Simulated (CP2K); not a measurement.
# CH5BCl2S (SMILES C[B-]([SH2+])(Cl)Cl): PM3

What is the vertical singlet–triplet gap of CH5BCl2S at PM3? 

The calculation is run with CP2K 2026.2.

2 further runs of the same task are left out: 1 that didn't finish, 1 set aside as unsound or not needed.

## 1. The molecule

CH5BCl2S has 10 atoms, charge 0, and is taken as a singlet. As SMILES, `C[B-]([SH2+])(Cl)Cl`. Geometry: a rough force-field guess. This is one conformer, not always the lowest.

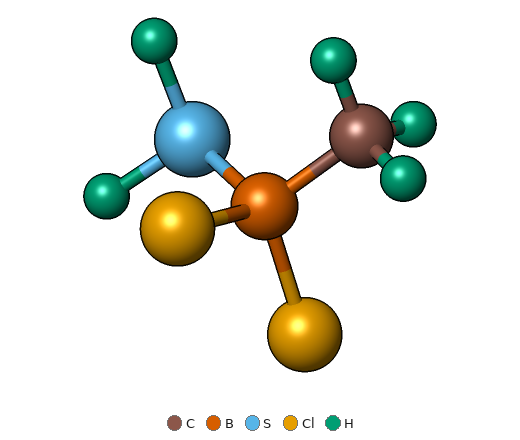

The structure, seen from a chosen angle (carbon brown, boron orange, sulfur blue, chlorine amber, hydrogen teal).

## 2. A single-point energy at PM3

Contents of mol.inp:

```
&GLOBAL
   PROJECT_NAME mol
   RUN_TYPE ENERGY
   PRINT_LEVEL MEDIUM
&END

&FORCE_EVAL
   METHOD Quickstep
   &DFT
      CHARGE 0
      MULTIPLICITY 1
      &QS
         METHOD PM3
         EPS_DEFAULT 1.0E-10
         &SE
            &COULOMB
               CUTOFF [angstrom] 50
               RC_RANGE [angstrom] 0
            &END
            &EXCHANGE
               CUTOFF [angstrom] 50
               RC_RANGE [angstrom] 0
            &END
         &END
      &END
      &POISSON
         PERIODIC NONE
         POISSON_SOLVER ANALYTIC
      &END
      &SCF
         SCF_GUESS ATOMIC
         EPS_SCF 1.0E-06
         MAX_SCF 40
         &OT ON
            MINIMIZER DIIS
            PRECONDITIONER FULL_ALL
         &END
         &OUTER_SCF
            EPS_SCF 1.0E-06
            MAX_SCF 10
         &END
      &END
      &PRINT
         &MOMENTS
            PERIODIC F
            REFERENCE COM
            MAX_MOMENT 1
         &END
         &MO_CUBES
            NLUMO 5
            NHOMO -1
            WRITE_CUBE F
         &END
         &HIRSHFELD OFF
         &END
      &END
   &END
   &SUBSYS
      &CELL
         ABC [angstrom] 20.8 19.5 19.9
         PERIODIC NONE
      &END
      &COORD
         C     -1.194500    -0.447500     0.278900
         B      0.020200     0.178000    -0.522100
         S      1.552100    -0.244700     0.376100
         Cl     0.166800    -0.540200    -2.227700
         Cl    -0.116300     2.018200    -0.674700
         H     -1.161400    -1.490700     0.350600
         H     -1.264500     0.039100     1.289400
         H     -2.137000    -0.133400    -0.286200
         H      1.551300     0.318100     1.687900
         H      2.666400     0.252100    -0.269200
      &END
      &TOPOLOGY
         &CENTER_COORDINATES
         &END
      &END
   &END
&END
```

Command:

```console
$ OMP_NUM_THREADS=1 cp2k.psmp -i mol.inp > mol.out 2>&1
```

Output:

```text
CP2K| version string:                                       CP2K version 2026.2
[...]
 GLOBAL| Method name                                                        CP2K
[...]
 GLOBAL| Run type                                                         ENERGY
[...]
                             - Atoms:                                         10
[...]
                             - Spherical basis functions:                     25
[...]
 Number of electrons:                                                         32
[...]
     1 OT DIIS     0.15E+00    0.0     0.27538334       -34.7516369842 -3.48E+01
[...]
     8 OT DIIS     0.15E+00    0.0     0.00000047       -39.5620567696 -2.62E-10
  *** SCF run converged in     8 steps ***
  Core-core repulsion energy [eV]:                           2179.88708412049164
  Core Hamiltonian energy [eV]:                             -1605.30447704084440
  Two-electron integral energy [eV]:                        -3302.24183998497529
  Electronic energy [eV]:                                   -3256.42539703333159
  Total energy [eV]:                                        -1076.53831291284041
  Atomic reference energy [eV]:                              1072.53539892371759
  Heat of formation [kcal/mol]:                               -92.30939682679825
[...]
 SE_DIPOLE| Moment [Debye]         -4.03731212       1.16833640      -5.00194303
 SE_DIPOLE| Derivative [a.u.]       0.00000000       0.00000000       0.00000000
 *** WARNING in qs_scf_post_se.F:140 :: Printing of MO cube files not ***
 *** implemented for Semi-Empirical method.                           ***
 ENERGY| Total FORCE_EVAL ( QS ) energy [hartree]            -39.562056769614081
[...]
```

Run time: 0.95 s. Hardware: 1 thread of Arm Neoverse N1, shared host; peak memory 0.14 GiB.

## 3. The triplet

Contents of mol.inp:

```
&GLOBAL
   PROJECT_NAME mol
   RUN_TYPE ENERGY
   PRINT_LEVEL MEDIUM
&END GLOBAL

&FORCE_EVAL
   METHOD Quickstep
   &DFT
      MULTIPLICITY 3
      SPIN_POLARIZED T
      &QS
         METHOD PM3
         EPS_DEFAULT 1.0E-10
         &SE
            &COULOMB
               CUTOFF [angstrom] 50
               RC_RANGE [angstrom] 0
            &END COULOMB
            &EXCHANGE
               CUTOFF [angstrom] 50
               RC_RANGE [angstrom] 0
            &END EXCHANGE
         &END SE
      &END QS
      &POISSON
         PERIODIC NONE
         POISSON_SOLVER ANALYTIC
      &END POISSON
      &SCF
         SCF_GUESS ATOMIC
         EPS_SCF 1.0E-06
         MAX_SCF 30
         &OT
            MINIMIZER DIIS
            PRECONDITIONER FULL_ALL
         &END OT
         &OUTER_SCF
            EPS_SCF 1.0E-06
            MAX_SCF 10
         &END OUTER_SCF
      &END SCF
      &PRINT
         &MOMENTS
            PERIODIC F
            REFERENCE COM
            MAX_MOMENT 1
         &END MOMENTS
         &MO_CUBES
            NLUMO 5
            NHOMO -1
            WRITE_CUBE F
         &END MO_CUBES
         &HIRSHFELD OFF
         &END HIRSHFELD
      &END PRINT
   &END DFT
   &SUBSYS
      &CELL
         ABC 20.8 19.5 19.9
         PERIODIC NONE
      &END CELL
      &COORD
         C     -1.194500    -0.447500     0.278900
         B      0.020200     0.178000    -0.522100
         S      1.552100    -0.244700     0.376100
         Cl     0.166800    -0.540200    -2.227700
         Cl    -0.116300     2.018200    -0.674700
         H     -1.161400    -1.490700     0.350600
         H     -1.264500     0.039100     1.289400
         H     -2.137000    -0.133400    -0.286200
         H      1.551300     0.318100     1.687900
         H      2.666400     0.252100    -0.269200
      &END COORD
      &TOPOLOGY
         &CENTER_COORDINATES
         &END CENTER_COORDINATES
      &END TOPOLOGY
   &END SUBSYS
&END FORCE_EVAL
```

Command:

```console
$ OMP_NUM_THREADS=1 cp2k.psmp -i mol.inp > mol.out 2>&1
```

Output:

```text
CP2K| version string:                                       CP2K version 2026.2
[...]
 GLOBAL| Method name                                                        CP2K
[...]
 GLOBAL| Run type                                                         ENERGY
[...]
                             - Atoms:                                         10
[...]
                             - Spherical basis functions:                     25
[...]
 Number of electrons:                                                         17
[...]
     1 OT DIIS     0.15E+00    0.0     0.13967636       -34.6779589143 -3.47E+01
[...]
    25 OT DIIS     0.15E+00    0.0     0.00000071       -39.4758064507 -8.22E-10
  *** SCF run converged in    25 steps ***
  Core-core repulsion energy [eV]:                           2179.88708412049164
  Core Hamiltonian energy [eV]:                             -1587.57820843261857
  Two-electron integral energy [eV]:                        -3333.00039612918681
  Electronic energy [eV]:                                   -3254.07840649721220
  Total energy [eV]:                                        -1074.19132237672056
  Atomic reference energy [eV]:                              1072.53539892371759
  Heat of formation [kcal/mol]:                               -38.18650501944687
[...]
 SE_DIPOLE| Moment [Debye]         -2.08497495       1.23697958      -3.42957878
 SE_DIPOLE| Derivative [a.u.]       0.00000000       0.00000000       0.00000000
 *** WARNING in qs_scf_post_se.F:140 :: Printing of MO cube files not ***
 *** implemented for Semi-Empirical method.                           ***
 ENERGY| Total FORCE_EVAL ( QS ) energy [hartree]            -39.475806450685361
[...]
```

Wall time 1.7 s (1 thread of Arm Neoverse N1, shared host); peak memory 0.14 GiB.

## 4. Results

At PM3:

| quantity | value |
| --- | --- |
| singlet: total energy | -39.56206 Eh |
| singlet: dipole moment | 6.53 D |
| singlet: heat of formation | -92.3 kcal/mol |
| triplet: total energy | -39.47581 Eh |
| triplet: dipole moment | 4.20 D |
| triplet: heat of formation | -38.2 kcal/mol |
| vertical energy of the triplet above the singlet | 2.347 eV |

In words: At this shape the triplet lies 2.35 eV (226 kJ/mol) above the singlet.
